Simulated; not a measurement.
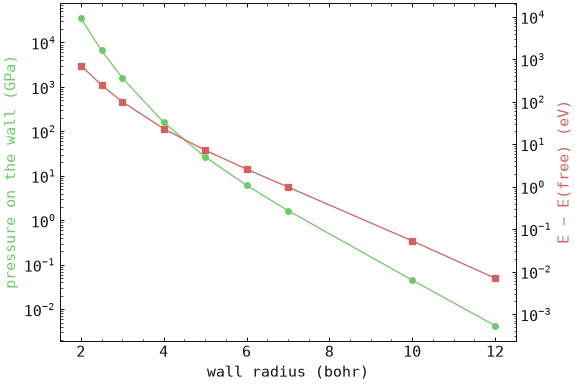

System: the neutral californium atom, configuration [Rn] 5f10 7s2 (high spin). It is put inside a hard spherical wall of varying radius. Computed with the in-house radial solver: scalar-relativistic Kohn-Sham, PBE, spin-polarised, spherical densities, finite nucleus. The plot shows the pressure on the wall (left axis) and the energy above the free species (right axis).

> How do pressure and energy grow as the wall closes in?

The pressure grows from 0.0043 GPa at 12 bohr through 27 GPa at 5 bohr to 35000 GPa at 2 bohr, and the energy above the free species from 0.00702 eV through 7.23 eV to 710.1 eV. The pressure is −dE/dV with V = 4πR³/3.

Cost: 11 timed runs behind this needed 0.23 to 0.29 s of wall time each (median 0.26 s), on one thread (processor not recorded).
